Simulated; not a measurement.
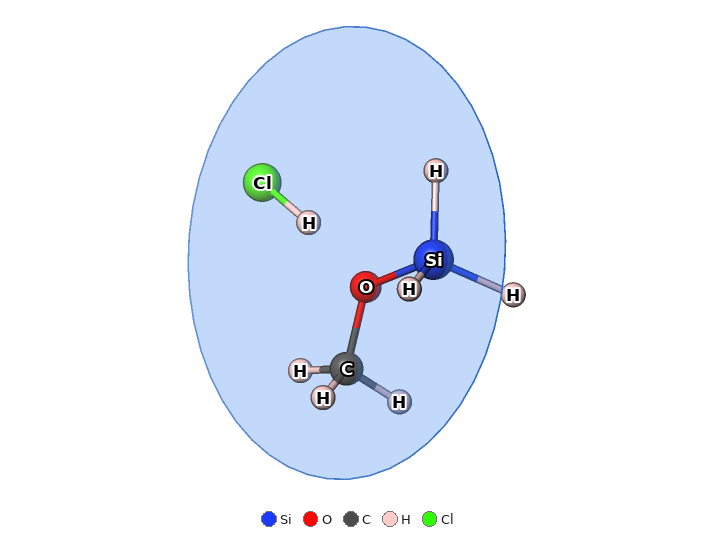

All proper rotation axes (lines) and mirror planes (discs) of the structure are drawn in. Atoms fade into the background with distance from the viewer. The computed structure is the end point of a PBE0-D4/def2-TZVP optimisation.

**Name the symmetry elements and the point group.**

It has 1 mirror plane. Point group Cs. The group has 2 operations. The geometry is achiral, and symmetry allows a dipole moment.

The PBE0-D4/def2-TZVP run behind this (11 atoms in its input) needed 27 s (wall time) on 4 threads (processor not recorded). The program was a development build.
